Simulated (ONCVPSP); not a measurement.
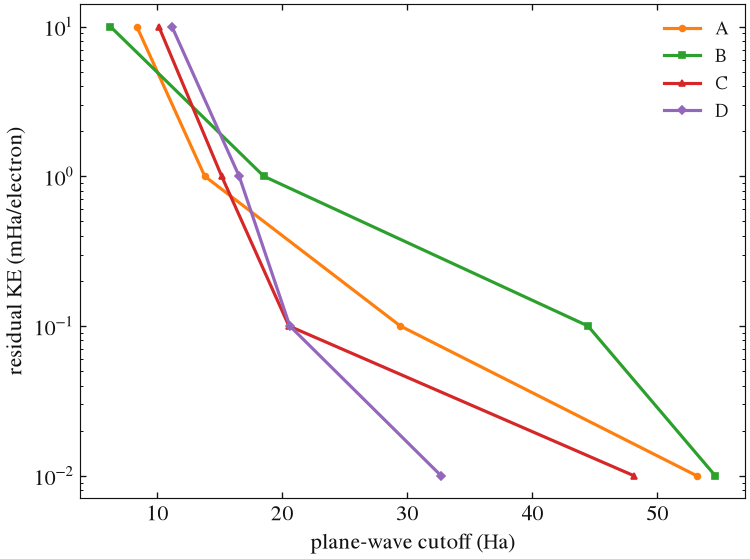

The residual kinetic energy of the 6s wave for 4 variants of one potential.

Base settings:

Yb (Z = 70), optimised norm-conserving Vanderbilt (ONCV), made with ONCVPSP 4.0.1 (PW91, fully relativistic). Core [Kr] 4d10, reference 4f13.5 5s2 5p6 5d0.5 6s2. Waves: 5s+6s: rc 1.55 bohr, ncon 4, nbas 7, qcut 6.5 1/bohr, 2 projectors; 5p: rc 1.70 bohr, ncon 3, nbas 8, qcut 7.9 1/bohr, 1 projector; 5d: rc 2.90 bohr, ncon 5, nbas 10, qcut 5.7 1/bohr, 2 projectors, debl 3.9 Ha; 4f: rc 0.85 bohr, ncon 4, nbas 8, qcut 20.9 1/bohr, 1 projector. Local part: polynomial inside 0.80 bohr (lpopt 2, dvloc0 0 Ha). Core correction: polynomial model core, fcfact 0.6.

### The variants differ in the qcut of the s channel: 4.10 1/bohr, 5.20 1/bohr, 6.00 1/bohr, 6.60 1/bohr. Which curve belongs to which value?

A: 5.20 1/bohr; B: 4.10 1/bohr; C: 6.00 1/bohr; D: 6.60 1/bohr.

Time and hardware: 5 timed runs behind this took 8.3 to 8.8 s of wall time each (median 8.6 s), on one thread (processor not recorded).
